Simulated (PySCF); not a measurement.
C8H9NO (SMILES C=C(C)c1cc[n+]([O-])cc1)

The calculation's input:

```
{"job": {"kind": "nmr", "xc": "PBE0", "basis": "pcSseg-1"}, "charge": 0, "multiplicity": 1}
C     -2.145415    -1.294409     0.396217
C     -1.485154    -0.265440    -0.130375
C     -2.198661     0.793351    -0.920518
C     -0.039411    -0.098877     0.047043
C      0.571630     1.158046     0.019145
C      1.924608     1.291517     0.199062
N      2.732502     0.223777     0.398328
O      3.968299     0.368157     0.560052
C      2.165322    -1.006494     0.410112
C      0.817144    -1.187113     0.242225
H     -1.666540    -2.043440     1.002196
H     -3.207015    -1.405944     0.257255
H     -2.268135     1.716502    -0.346060
H     -1.665247     1.006866    -1.845060
H     -3.207807     0.470633    -1.161098
H     -0.011850     2.051993    -0.127859
H      2.424068     2.248265     0.191240
H      2.852675    -1.825321     0.558460
H      0.429184    -2.192818     0.242173
```

Command:

```sh
OMP_NUM_THREADS=1 python probes_run.py task.json out
```

Geometry: GFN2-xTB.

These are results of PySCF, PBE0/pcSseg-1, SCF density, gas phase, non-relativistic, not measurements.

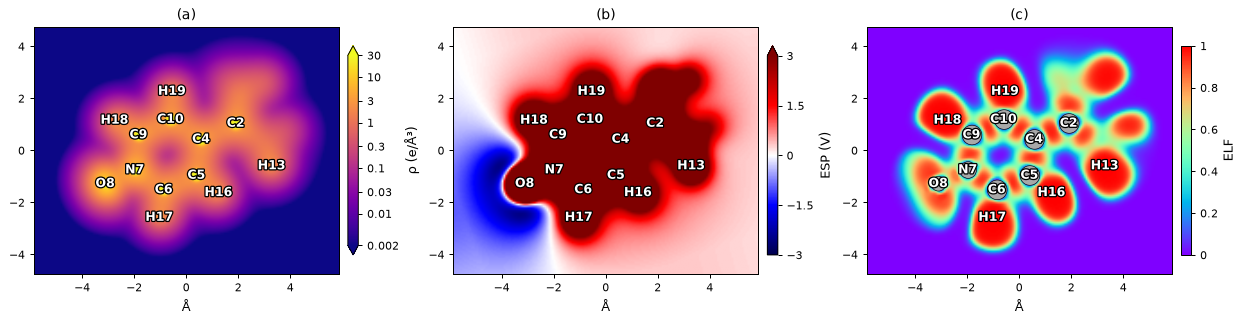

Figure 1. (a) electron density; (b) molecular electrostatic potential; (c) ELF on the plane of atoms C4, C5 and C6. Grey discs cover the atomic cores in the ELF map.

### Describe what can be read from this map.

Atoms in the plane: C, N, O and H.
N–O (1.25 Å): ρ at the midpoint is about 3.1 e/Å³; the ELF peaks at about 0.85 between the atoms, as expected for localised, covalent bonding.
C–N (1.35 Å): ρ is about 2.4 e/Å³ halfway; the ELF peaks at about 0.95 between the atoms: localised, covalent bonding.
C–H (1.08 Å): ρ is about 2 e/Å³ halfway; the ELF climbs to about 1 towards the hydrogen, as it does in any bond to H; an ordinary covalent bond to hydrogen.
C–C (1.37 Å): the density is about 2.1 e/Å³ at the midpoint; the ELF peaks at about 0.95 between the atoms: localised, covalent bonding.
C–C (1.47 Å): ρ at the midpoint is about 1.8 e/Å³; the ELF peaks at about 0.95 between the atoms; a shared electron pair.
The ELF also peaks beside O8, away from the bonds: lone-pair regions.
In this plane, outside the dense part of the molecule, the potential is most negative (−2.5 V) near O8.

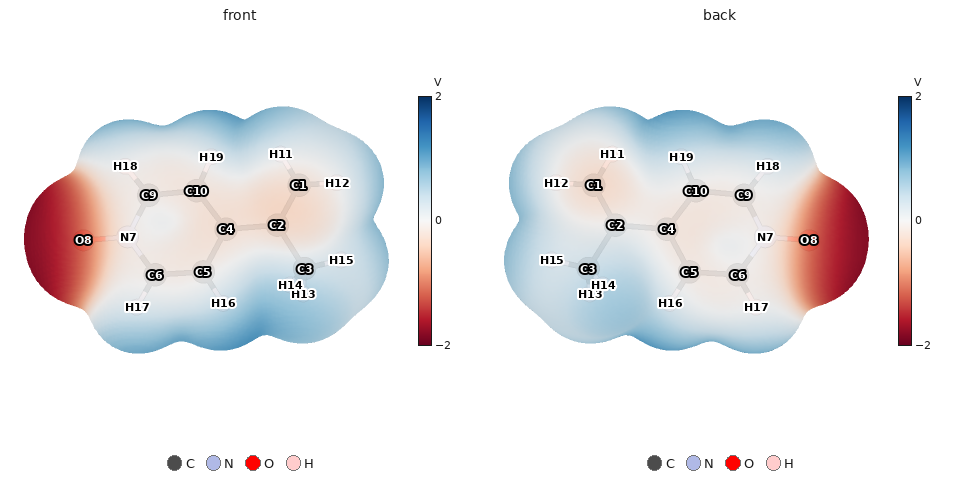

Figure 2. The molecular electrostatic potential painted on the density surface at 0.001 e/bohr³, seen from the front and from behind; red is negative and blue positive.

### Where is the surface potential most negative and most positive?

The most negative region (about −1.8 V, or −42 kcal/mol for a unit charge) lies over O8, the most positive (about +1.1 V, or +25 kcal/mol for a unit charge) over H16. O8 is a likely acceptor of a hydrogen bond.

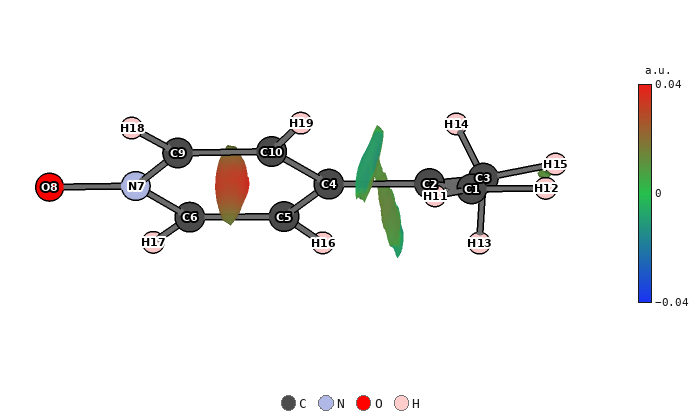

Figure 3. Non-covalent interaction (NCI) plot: the surface where the reduced density gradient is 0.6, for densities under 0.05 a.u., coloured by sign(λ₂)ρ; seen from one side.

### What holds or crowds the atoms apart from the covalent bonds?

Near H16, H13 and C3: mostly steric crowding (olive to red); near H19, H11 and C10: mostly steric crowding (olive to red); inside the ring or cage of C4, C5, C6, N7, C9 and C10: steric crowding (red).

The PBE0/pcSseg-1 NMR shielding run behind this (19 atoms in its input) took 43 s (wall time) on one thread of Arm Neoverse V2, with a peak memory of 0.95 GiB. The host was shared with other jobs.
